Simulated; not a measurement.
# NaNb: a trial structure relaxed

Aim: relax a trial structure of NaNb and see where it ends.

Method: DFT PBE, scalar-relativistic, plane waves, PAW.

2 further runs of the same task are left out: 2 that didn't finish.

## (1) The starting structure

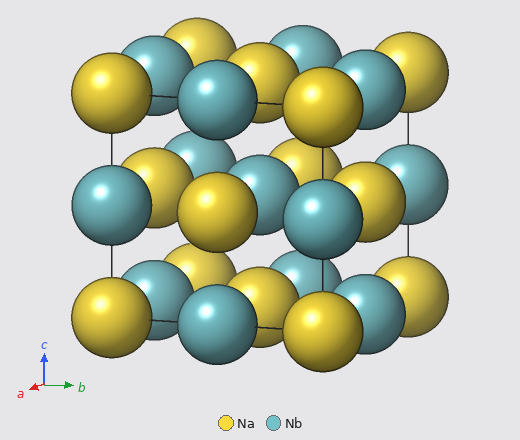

The starting structure, seen slightly off an axis (sodium yellow, niobium teal). Atoms on the faces are drawn again on the opposite ones. The cell drawn here is the conventional one.

Structure file:

```xyz
2
Lattice="0.0000 2.3693 2.3693 2.3693 0.0000 2.3693 2.3693 2.3693 0.0000" Properties=species:S:1:pos:R:3 pbc="T T T"
Na    0.0000    0.0000    0.0000
Nb    2.3693    2.3693    2.3693
```

A structure generator made this guess: random cell by space group and Wyckoff sites (Fm-3m, No. 225). The dimensions are guesses.

## (2) Probe: one point on a coarse mesh

The input, input.yaml:

```yaml
crystal:
  lattice:
    - [0.0, 2.36929407, 2.36929407]
    - [2.36929407, 0.0, 2.36929407]
    - [2.36929407, 2.36929407, 0.0]
  atoms:
    - { symbol: Na, position: [0.0, 0.0, 0.0] }
    - { symbol: Nb, position: [0.5, 0.5, 0.5] }
basis:
  ecutwfc: 420
kpoints:
  mp_grid: { grid: [6, 6, 6] }
hamiltonian:
  xc: pbe
scf:
  occupations: { method: gaussian, width: 0.1 }
  lower_state_search: "off"
output:
  forces: true
  stress: true
  eigenvalues: true
```

Launch:

```console
$ dft run input.yaml --threads 1 --pin off --max-ram 2048MiB --backend cpu --events-out ev --progress --plain --runs-dir out
```

The log of the run, shortened:

```text
Warning: RAYON_NUM_THREADS=1 ignored (pool sized by the plan → 1); use --threads N
[...]
Pseudopotentials: kind: paw
Pseudopotential: Na, paw, valence charge 9, recommended cutoff 420 eV (normal), Na.paw
Pseudopotential: Nb, paw, valence charge 13, recommended cutoff 420 eV (normal), Nb.paw
Functional definition: PBE
[...]
Crystal: 2 atoms, lattice volume = 26.600 Å³
Basis set: ecut = 420 eV, 531 PW (Γ), exchange–correlation on 48×48×48 points (8 copies of the dense FFT grid, shifted against one another)
Bands: 15, of which v1, the nominal top of the filled ones, is band 11 counted from 1 (10 counted from 0)
Symmetry: 48 space group operations
Space group: Fm-3m (ITA 225), of the structure as read, at distance tolerance 3.0e-5 Å
[...]
SCF converged after 6 iterations
Free energy (F): -6031.808954 eV
[...]
E sigma→0 (E₀):  -6031.803570 eV
Entropy (-TS):   -0.010768 eV (-5.384 meV/atom)
Fermi energy:    16.644654 eV
[...]
--- Forces (eV/Å), atoms counted from 1 ---
  atom   1  Na    -0.00000000     0.00000000     0.00000000
  atom   2  Nb     0.00000000    -0.00000000    -0.00000000
[...]
--- Stress (GPa, compression-positive) ---
       68.805196       0.000000       0.000000
        0.000000      68.805196       0.000000
        0.000000       0.000000      68.805196
  P = ⅓ Tr σ = 68.8052 GPa (688.052 kbar)
--- Band table (eV; the first three rows and the last of 16) ---
  k-point 0: bands = ["-38.0658", "-35.9293", "-13.9990", "-13.9990", "-13.9990", "-7.9176", "-7.9176", "-7.9176", "11.1166", "15.9474", "15.9474", "15.9474", "17.2604", "17.2604", "26.0700"]
[...]
```

Run time: 0.66 s. Hardware: 1 thread of Arm Neoverse V1, shared host; peak memory 0.26 GiB.

From the probe: pressure 68.8 GPa, largest force 0.00 eV/Å, gap on this mesh none (metal). A guess like this is first relaxed loosely on the coarse mesh.

## (3) A loose first relaxation

Edit input.yaml of step 2 so:

```diff
@@ -21 +21,6 @@
   eigenvalues: true
+relax:
+  adjacent_minimum: "off"
+  f_tol: 0.04
+  max_steps: 70
+  cell: { stress_tol: 0.4 }
```

Launch:

```console
$ dft run input.yaml --threads 1 --pin off --max-ram 2048MiB --backend cpu --events-out ev --progress --plain --runs-dir out
```

The log of the run:

```text
Warning: RAYON_NUM_THREADS=1 ignored (pool sized by the plan → 1); use --threads N
Engine: dft, aarch64-unknown-linux-gnu
Pseudopotentials: kind: paw
Pseudopotential: Na, paw, valence charge 9, recommended cutoff 420 eV (normal), Na.paw
Pseudopotential: Nb, paw, valence charge 13, recommended cutoff 420 eV (normal), Nb.paw
Functional definition: PBE
  parameter kappa = 0.804
  parameter beta = 0.06672455060314922
  exchange = pbe_x(kappa = kappa, mu = beta*pi^2/3)
  correlation = pbe_c(beta = beta)
Crystal: 2 atoms, lattice volume = 26.600 Å³
Basis set: ecut = 420 eV, 531 PW (Γ), exchange–correlation on 48×48×48 points (8 copies of the dense FFT grid, shifted against one another)
Bands: 15, of which v1, the nominal top of the filled ones, is band 11 counted from 1 (10 counted from 0)
Symmetry: 48 space group operations
Space group: Fm-3m (ITA 225), of the structure as read, at distance tolerance 3.0e-5 Å
k-points: 16 of 216
Non-local potential: Na, projectors of the file, l = 0: 3, l = 1: 2, l = 2: 1
Non-local potential: Nb, projectors of the file, l = 0: 3, l = 1: 2, l = 2: 2, l = 3: 1
PAW form: soft (Blöchl's): semilocal exchange-correlation on the pseudo side does not see the compensation charge
PAW one-centre angular grid: Na, 110 points (default); XC on 64 Gauss nodes
PAW one-centre angular grid: Nb, 590 points (default); XC on 64 Gauss nodes
Initial density: superposition of atomic densities (neutral atoms: chi_scale 0, normalization atom), corrected by the library's trained network
Initial wavefunctions: pseudopotential atomic-orbital guess
Functional: x = pbe(κ = 0.804, μ = 0.2195149727645171), c = pbe(β = 0.06672455060314922)
SCF iter   1: F=—  HF=-6031.848908 eV  |F-HF|=—  |Δ(HF+E_count)|=         —  Δρ=1.95e-2  dr2=1.31e-1  ethr=1.77e-3  ⟨swp⟩=5.0  Hψ=1173  notcnv=0
preconditioner: auto → none  [metal: Δε(μ)=0.122 eV  Ē_g=16.272 eV  σ=0.100 eV  W_gap=0.49  n_scr=8 (ndim 8)  ℏωp=24.9 eV  f_vac=0.000  D(μ)=2.05/eV (n_scr^D=14)  sad-step TF]
SCF iter   2: F=—  HF=-6031.815580 eV  |F-HF|=—  |Δ(HF+E_count)|=   3.33e-2  Δρ=9.61e-3  dr2=2.90e-2  ethr=5.95e-4  ⟨swp⟩=2.0  Hψ=422  notcnv=0  defer=1
SCF iter   3: F=—  HF=-6031.808859 eV  |F-HF|=—  |Δ(HF+E_count)|=   6.72e-3  Δρ=1.53e-3  dr2=3.35e-4  ethr=1.32e-4  ⟨swp⟩=2.0  Hψ=336  notcnv=0  defer=1
SCF iter   4: F=—  HF=-6031.808963 eV  |F-HF|=—  |Δ(HF+E_count)|=   1.05e-4  Δρ=5.33e-4  dr2=3.51e-5  ethr=1.52e-6  ⟨swp⟩=2.0  Hψ=368  notcnv=0  defer=1
SCF iter   5: F=—  HF=-6031.808954 eV  |F-HF|=—  |Δ(HF+E_count)|=   9.55e-6  Δρ=6.01e-5  dr2=3.40e-7  ethr=1.60e-7  ⟨swp⟩=2.0  Hψ=401  notcnv=0  defer=1
SCF iter   6: F=-6031.808954 eV  HF=-6031.808954 eV  |F-HF|=5.82e-10  |Δ(HF+E_count)|=   2.28e-7  Δρ=4.22e-6  dr2=2.09e-9  ethr=4.55e-10  ⟨swp⟩=5.2  Hψ=1077  notcnv=0
SCF 1 converged in 6 iterations: F = -6031.808954 eV  dr2 = 2.09e-9
relax step   1: F+E_penalty+E_count = -6031.80895412 eV  Δ(F+E_penalty+E_count) = +0.000e0 eV  max|allowed force component| = 1.831e-29 eV/Å  Δτ_max = 0.0000 Å  P = +68.805 GPa  Ω = 26.600 Å³  (6 SCF iters, dr2 threshold 1.00e-7 eV, accepted)
Crystal: 2 atoms, lattice volume = 30.683 Å³
Basis set: ecut = 420 eV, 609 PW (Γ), exchange–correlation on 48×48×48 points (8 copies of the dense FFT grid, shifted against one another)
Initial density: handed on by an earlier stage of this run
Initial wavefunctions: those handed on with the density
iter 1 solved again at ethr=9.39e-5 eV; its pass at ethr=3.10e-3 eV (dr2=2.06e-2 eV) is discarded
SCF iter   1: F=—  HF=-6033.118997 eV  |F-HF|=—  |Δ(HF+E_count)|=         —  Δρ=7.22e-3  dr2=2.06e-2  ethr=9.39e-5  ⟨swp⟩=1.0  Hψ=1423  notcnv=0
preconditioner: auto → none  [insulator: Δε(μ)=0.124 eV  Ē_g=4.370 eV  σ=0.100 eV  W_gap=0.60  n_scr=14 (ndim 8)  ℏωp=16.4 eV  f_vac=0.000  D(μ)=1.54/eV (n_scr^D=14)  ε∞_Penn≈15.1]
SCF iter   2: F=—  HF=-6033.113002 eV  |F-HF|=—  |Δ(HF+E_count)|=   6.00e-3  Δρ=3.51e-3  dr2=3.67e-3  ethr=9.37e-5  ⟨swp⟩=2.4  Hψ=323  notcnv=0
SCF iter   3: F=—  HF=-6033.112225 eV  |F-HF|=—  |Δ(HF+E_count)|=   7.76e-4  Δρ=1.25e-3  dr2=6.28e-4  ethr=1.67e-5  ⟨swp⟩=2.4  Hψ=339  notcnv=0
SCF iter   4: F=—  HF=-6033.112022 eV  |F-HF|=—  |Δ(HF+E_count)|=   2.03e-4  Δρ=1.49e-4  dr2=3.13e-6  ethr=2.85e-6  ⟨swp⟩=2.6  Hψ=398  notcnv=0
SCF iter   5: F=—  HF=-6033.112029 eV  |F-HF|=—  |Δ(HF+E_count)|=   6.21e-6  Δρ=6.29e-5  dr2=3.04e-7  ethr=9.09e-10  ⟨swp⟩=6.4  Hψ=1147  notcnv=0
SCF iter   6: F=-6033.112029 eV  HF=-6033.112029 eV  |F-HF|=5.49e-10  |Δ(HF+E_count)|=   3.28e-7  Δρ=2.04e-6  dr2=3.29e-10  ethr=9.09e-10  ⟨swp⟩=4.8  Hψ=887  notcnv=0
SCF 2 converged in 6 iterations: F = -6033.112029 eV  dr2 = 3.29e-10
relax step   2: F+E_penalty+E_count = -6033.11202903 eV  Δ(F+E_penalty+E_count) = -1.303e0 eV  max|allowed force component| = 1.340e-29 eV/Å  Δτ_max = 0.0000 Å  P = +36.618 GPa  Ω = 30.683 Å³  energy of the carried Pulay correction = -9.039e-4 eV  (6 SCF iters, dr2 threshold 2.00e-7 eV, accepted)
Crystal: 2 atoms, lattice volume = 35.164 Å³
Basis set: ecut = 420 eV, 701 PW (Γ), exchange–correlation on 48×48×48 points (8 copies of the dense FFT grid, shifted against one another)
iter 1 solved again at ethr=6.65e-5 eV; its pass at ethr=3.10e-3 eV (dr2=1.46e-2 eV) is discarded
SCF iter   1: F=—  HF=-6033.836941 eV  |F-HF|=—  |Δ(HF+E_count)|=         —  Δρ=5.82e-3  dr2=1.47e-2  ethr=6.65e-5  ⟨swp⟩=1.0  Hψ=1413  notcnv=0
preconditioner: auto → none  [insulator: Δε(μ)=0.133 eV  Ē_g=3.779 eV  σ=0.100 eV  W_gap=0.64  n_scr=14 (ndim 8)  ℏωp=15.3 eV  f_vac=0.000  D(μ)=2.04/eV (n_scr^D=14)  ε∞_Penn≈17.5]
SCF iter   2: F=—  HF=-6033.833408 eV  |F-HF|=—  |Δ(HF+E_count)|=   3.53e-3  Δρ=2.81e-3  dr2=2.73e-3  ethr=6.65e-5  ⟨swp⟩=1.0  Hψ=240  notcnv=0
SCF iter   3: F=—  HF=-6033.832817 eV  |F-HF|=—  |Δ(HF+E_count)|=   5.91e-4  Δρ=8.39e-4  dr2=3.90e-4  ethr=1.24e-5  ⟨swp⟩=2.6  Hψ=386  notcnv=0
SCF iter   4: F=—  HF=-6033.832708 eV  |F-HF|=—  |Δ(HF+E_count)|=   1.09e-4  Δρ=1.75e-4  dr2=1.03e-5  ethr=1.77e-6  ⟨swp⟩=2.0  Hψ=372  notcnv=0
SCF iter   5: F=—  HF=-6033.832699 eV  |F-HF|=—  |Δ(HF+E_count)|=   9.61e-6  Δρ=6.04e-5  dr2=3.19e-7  ethr=4.66e-8  ⟨swp⟩=3.0  Hψ=415  notcnv=0
SCF iter   6: F=-6033.832699 eV  HF=-6033.832699 eV  |F-HF|=3.26e-10  |Δ(HF+E_count)|=   2.68e-7  Δρ=2.55e-6  dr2=7.72e-10  ethr=9.09e-10  ⟨swp⟩=4.9  Hψ=916  notcnv=0
SCF 3 converged in 6 iterations: F = -6033.832699 eV  dr2 = 7.72e-10
relax step   3: F+E_penalty+E_count = -6033.83269889 eV  Δ(F+E_penalty+E_count) = -7.207e-1 eV  max|allowed force component| = 2.122e-29 eV/Å  Δτ_max = 0.0000 Å  P = +16.880 GPa  Ω = 35.164 Å³  energy of the carried Pulay correction = -1.760e-3 eV  (6 SCF iters, dr2 threshold 2.00e-7 eV, accepted)
[... 12 lines left out ...]
relax step   4: F+E_penalty+E_count = -6034.14480857 eV  Δ(F+E_penalty+E_count) = -3.121e-1 eV  max|allowed force component| = 5.259e-29 eV/Å  Δτ_max = 0.0000 Å  P = +4.121 GPa  Ω = 40.192 Å³  energy of the carried Pulay correction = -2.586e-3 eV  (6 SCF iters, dr2 threshold 2.00e-7 eV, accepted)
[... 12 lines left out ...]
relax step   5: F+E_penalty+E_count = -6034.17169566 eV  Δ(F+E_penalty+E_count) = -2.689e-2 eV  max|allowed force component| = 2.240e-29 eV/Å  Δτ_max = 0.0000 Å  P = -0.709 GPa  Ω = 42.877 Å³  energy of the carried Pulay correction = -2.980e-3 eV  (6 SCF iters, dr2 threshold 2.00e-7 eV, accepted)
[... 9 lines left out ...]
relax step   6: F+E_penalty+E_count = -6034.17270376 eV  Δ(F+E_penalty+E_count) = -1.008e-3 eV  max|allowed force component| = 1.371e-29 eV/Å  Δτ_max = 0.0000 Å  P = -0.018 GPa  Ω = 42.461 Å³  energy of the carried Pulay correction = -2.921e-3 eV  (5 SCF iters, dr2 threshold 2.00e-7 eV, accepted)
[... 11 lines left out ...]
relax step   7: F+E_penalty+E_count = -6034.22228218 eV  Δ(F+E_penalty+E_count) = -4.958e-2 eV  max|allowed force component| = 1.075e-29 eV/Å  Δτ_max = 0.0000 Å  P = +1.994 GPa  Ω = 42.461 Å³  stress off target by 1.99e0 GPa  SCF on the basis re-selected at this cell (its energy is not comparable with the rows above)  (6 SCF iters)
[... 10 lines left out ...]
relax step   8: F+E_penalty+E_count = -6034.23154748 eV  Δ(F+E_penalty+E_count) = -9.265e-3 eV  max|allowed force component| = 3.058e-29 eV/Å  Δτ_max = 0.0000 Å  P = +0.578 GPa  Ω = 43.646 Å³  energy of the carried Pulay correction = -1.240e-4 eV  (5 SCF iters, dr2 threshold 2.00e-7 eV, accepted)
[... 8 lines left out ...]
relax step   9: F+E_penalty+E_count = -6034.23243900 eV  Δ(F+E_penalty+E_count) = -8.915e-4 eV  max|allowed force component| = 1.192e-29 eV/Å  Δτ_max = 0.0000 Å  P = +0.063 GPa  Ω = 44.124 Å³  energy of the carried Pulay correction = -1.811e-4 eV  (4 SCF iters, dr2 threshold 2.00e-7 eV, accepted)
iter 1 solved again at ethr=1.09e-8 eV; its pass at ethr=3.10e-3 eV (dr2=2.40e-6 eV) is discarded
SCF iter   1: F=—  HF=-6034.232346 eV  |F-HF|=—  |Δ(HF+E_count)|=         —  Δρ=3.45e-4  dr2=1.43e-6  ethr=1.09e-8  ⟨swp⟩=3.3  Hψ=1903  notcnv=0
preconditioner: auto → none  [insulator: Δε(μ)=0.138 eV  Ē_g=2.954 eV  σ=0.100 eV  W_gap=0.53  n_scr=14 (ndim 8)  ℏωp=13.7 eV  f_vac=0.000  D(μ)=2.78/eV (n_scr^D=26)  ε∞_Penn≈22.5]
SCF iter   2: F=—  HF=-6034.232527 eV  |F-HF|=—  |Δ(HF+E_count)|=   1.81e-4  Δρ=1.73e-4  dr2=4.23e-7  ethr=6.51e-9  ⟨swp⟩=2.1  Hψ=297  notcnv=0
SCF iter   3: F=—  HF=-6034.232578 eV  |F-HF|=—  |Δ(HF+E_count)|=   5.06e-5  Δρ=6.36e-5  dr2=1.12e-7  ethr=1.92e-9  ⟨swp⟩=2.1  Hψ=373  notcnv=0
SCF iter   4: F=-6034.232586 eV  HF=-6034.232586 eV  |F-HF|=1.61e-8  |Δ(HF+E_count)|=   7.76e-6  Δρ=3.21e-6  dr2=7.18e-10  ethr=5.82e-12  ⟨swp⟩=3.1  Hψ=1077  notcnv=0
SCF 10 converged in 4 iterations: F = -6034.232586 eV  dr2 = 7.18e-10
relax step  10: F+E_penalty+E_count = -6034.23258565 eV  Δ(F+E_penalty+E_count) = -1.467e-4 eV  max|allowed force component| = 1.825e-29 eV/Å  Δτ_max = 0.0000 Å  P = +0.056 GPa  Ω = 44.124 Å³  stress off target by 5.62e-2 GPa  SCF on the basis re-selected at this cell (its energy is not comparable with the rows above)  (4 SCF iters)
basis re-selected at this cell: Δ(F+E_penalty+E_count) = -1.467e-4 eV, ΔP = -0.007 GPa vs the last step (what re-selecting the basis moved, of the pressure what is left beyond the Pulay correction that the steps carried, after the strain that the cell walked since its last selection, with what the two solves' SCF thresholds leave and, on support functions, any second-order correction that the steps lacked; it is no measure of the basis error at this ecutwfc). This SCF's stress stands 5.62e-2 GPa from its target on what of the cell is left free (relax.cell.stress_tol is 4.00e-1 GPa) and its largest allowed force component is 1.83e-29 eV/Å (relax.f_tol is 4.00e-2 eV/Å): within both
SCF converged after 4 iterations
Free energy (F): -6034.232586 eV
Harris-Foulkes:  -6034.232586 eV  (|F-HF|=1.61e-8)
Internal energy: -6034.218681 eV  (E = F + TS)
E sigma→0 (E₀):  -6034.225633 eV
Entropy (-TS):   -0.013905 eV (-6.952 meV/atom)
Fermi energy:    8.768704 eV
--- Per-component energies (eV) ---
  E_band       = -354.415275
  E_kinetic    = 509.295888
  E_local      = -2175.321875  (includes V_loc(G=0)·N_el)
  E_nonlocal   = 238.990014
  E_hartree    = 738.591455
  E_xc         = -210.385414
  E_vxc        = -257.525552  (∫ρ·V_xc dr)
  E_paw        = -3336.874693  (= ΣΔE_a)
  E_vpaw       = -147.037052  (= ΣTr[D̂ρ^β])
  E_aug_tail   = -0.000027  (compensation charges beyond the density's cutoff)
  E_ewald      = -1798.514028
  E_smearing   = -0.013905  (= −TS)
  E_closure    = -0.000000  (closes the sum)
  Σ components = -6034.232586   (vs F -6034.232586, Δ=0.00e0)
--- Forces (eV/Å), atoms counted from 1 ---
  atom   1  Na    -0.00000000     0.00000000    -0.00000000
  atom   2  Nb     0.00000000    -0.00000000    -0.00000000
  max |Σ_I F_I| component: 3.71e-29 eV/Å
--- Stress (GPa, compression-positive) ---
        0.056223      -0.000000      -0.000000
       -0.000000       0.056223      -0.000000
       -0.000000      -0.000000       0.056223
  P = ⅓ Tr σ = 0.0562 GPa (0.562 kbar)
--- Band table (eV; the first three rows and the last of 16) ---
  k-point 0: bands = ["-46.5432", "-42.5399", "-22.5540", "-22.5540", "-22.5540", "-14.4875", "-14.4875", "-14.4875", "4.2814", "8.6253", "8.6253", "8.6253", "9.1892", "9.1892", "17.5528"]
  k-point 1: bands = ["-46.5420", "-42.5403", "-22.5673", "-22.5556", "-22.5556", "-14.4962", "-14.4915", "-14.4915", "4.7526", "8.4278", "8.7574", "8.7574", "9.2285", "9.2285", "16.8281"]
  k-point 2: bands = ["-46.5394", "-42.5410", "-22.5938", "-22.5589", "-22.5589", "-14.5133", "-14.4994", "-14.4994", "5.9188", "8.2504", "8.7112", "8.7112", "9.7375", "9.7375", "13.5424"]
  k-point 15: bands = ["-46.5368", "-42.5408", "-22.6060", "-22.5881", "-22.5749", "-14.5039", "-14.4985", "-14.4944", "7.5923", "7.6545", "8.4571", "9.3800", "10.3801", "11.5708", "11.6348"]
--- Relaxed structure (8 steps of the walk, 8 accepted, 2 SCFs on fresh bases) ---
  F+E_penalty+E_count = -6034.23258565 eV   max|allowed force component| = 1.825e-29 eV/Å   (the final SCF, on the basis selected at the relaxed cell)
  cell:  # Å, volume = 44.1242 Å³
    - [-1.2260706187986998e-34, 2.804672401873915, 2.804672401873915]
    - [2.804672401873915, 1.1962178722485735e-33, 2.804672401873915]
    - [2.804672401873915, 2.804672401873915, 2.010283497353338e-34]
  atoms:
    - { symbol: Na, position: [-1.905165915990425e-36, 1.2701106106568501e-36, 1.693480814211283e-36] }
    - { symbol: Nb, position: [0.5, 0.5, 0.5] }
```

Wall time 7.1 s (1 thread of Arm Neoverse V1, shared host); peak memory 0.29 GiB.

The steps of the relaxation:

| step | energy from step 1 (eV/cell) | largest force component (eV/Å) | pressure (GPa) | volume (Å³) |
| --- | --- | --- | --- | --- |
| 1 | 0.0000 | 0.0000 | 68.81 | 26.60 |
| 2 | -1.3031 | 0.0000 | 36.62 | 30.68 |
| 3 | -2.0237 | 0.0000 | 16.88 | 35.16 |
| 4 | -2.3359 | 0.0000 | 4.12 | 40.19 |
| 5 | -2.3627 | 0.0000 | -0.71 | 42.88 |
| 6 | -2.3637 | 0.0000 | -0.02 | 42.46 |
| 7 | -2.4133 | 0.0000 | 1.99 | 42.46 |
| 8 | -2.4226 | 0.0000 | 0.58 | 43.65 |
| 9 | -2.4235 | 0.0000 | 0.06 | 44.12 |
| 10 | -2.4236 | 0.0000 | 0.06 | 44.12 |

Step 1 is the start. Steps 7, 10 each repeat the geometry before them on a plane-wave basis chosen anew, so the energy can jump there without any move.

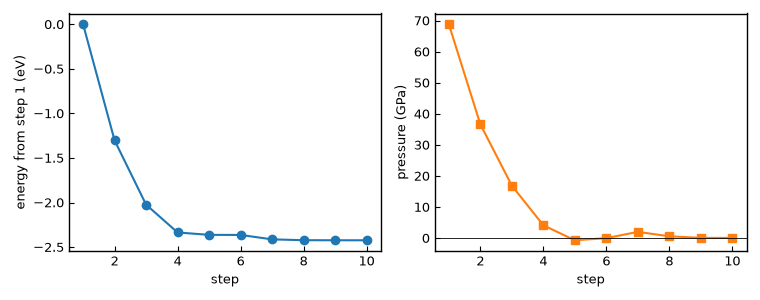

Energy and pressure along the relaxation.

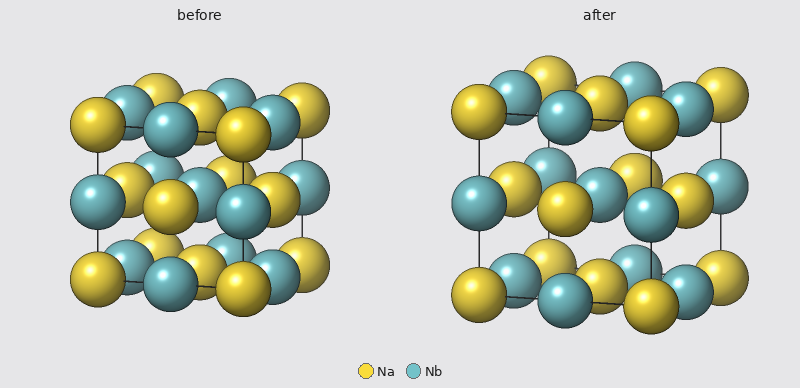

Before and after, at one scale.

Lengths and angles in the start's conventional setting:

|  | before | after | change |
| --- | --- | --- | --- |
| a (Å) | 4.739 | 5.609 | +18.4 % |
| b (Å) | 4.739 | 5.609 | +18.4 % |
| c (Å) | 4.739 | 5.609 | +18.4 % |
| volume (Å³/atom) | 13.30 | 22.06 | +65.9 % |
| shortest distance (Å) | 2.369 | 2.805 | +18.4 % |
| space group (0.01 Å) | Fm-3m | Fm-3m | same |

Forces and stress were held to the start's 48 operations: a distortion of lower symmetry was not tested.

## (4) Spin check on a coarse mesh

The input, input.yaml:

```yaml
crystal:
  lattice:
    - [0.0, 2.8046724019, 2.8046724019]
    - [2.8046724019, 0.0, 2.8046724019]
    - [2.8046724019, 2.8046724019, 0.0]
  atoms:
    - { symbol: Na, position: [0.0, 0.0, 0.0] }
    - { symbol: Nb, position: [0.5, 0.5, 0.5], spin: 1.0 }
basis:
  ecutwfc: 420
kpoints:
  mp_grid: { grid: [6, 6, 6] }
hamiltonian:
  xc: pbe
scf:
  occupations: { method: gaussian, width: 0.1 }
  lower_state_search: "off"
output:
  forces: true
  stress: true
  eigenvalues: true
  populations: true
magnetization:
  spin_polarized: true
```

Launch:

```console
$ dft run input.yaml --threads 1 --pin off --max-ram 2048MiB --backend cpu --events-out ev --progress --plain --runs-dir out
```

The log of the run, shortened:

```text
[...]
SCF converged after 53 iterations
Magnetization: 1.6728 μB (11.8364 up, 10.1636 down)
Absolute magnetization: 1.6746 μB (∫|ρ↑−ρ↓|, with the PAW one-centre terms)
Spin contamination: 0.0060 ħ² per cell (⟨S²⟩ above its minimum at these occupations)
Per-site moments (μB) at R_I (Å): [(0.0854235393304653, 1.15692736578375), (1.1316326983944252, 1.15692736578375)]
Free energy (F): -6034.245333 eV
[...]
  P = ⅓ Tr σ = 2.0253 GPa (20.253 kbar)
--- Band table (eV; the first three rows and the last of 32) ---
  k-point 0 ↑: bands = ["-46.6607", "-42.6072", "-22.7443", "-22.7443", "-22.7443", "-14.5554", "-14.5554", "-14.5554", "4.0643", "8.4053", "8.4053", "8.4053", "8.7015", "8.7015", "17.5186", "18.8132"]
[...]
--- Löwdin populations: 2 sites ---
  site symbol       q [e]    m [muB]
     0     Na      8.7418    -0.0077
     1     Nb     13.1374     1.6739
  spilling = 0.005491 (of n_electrons = 22.000000)
```

It took 13 s on 1 thread of Arm Neoverse V1, shared host; peak memory 0.31 GiB.

Site by site:

```
atom  moment in the atom's sphere (μB)  Löwdin electrons
 Na1                              0.09              8.74
 Nb2                              1.13             13.14
```

The same cell is solved with trial moments on Nb. The largest site moment that stays is 1.13 μB and the cell's total 1.67 μB. The workflow keeps spin only above 0.25 μB on a site, so spin is kept from here on.

(Continued in part 2 of 3.)
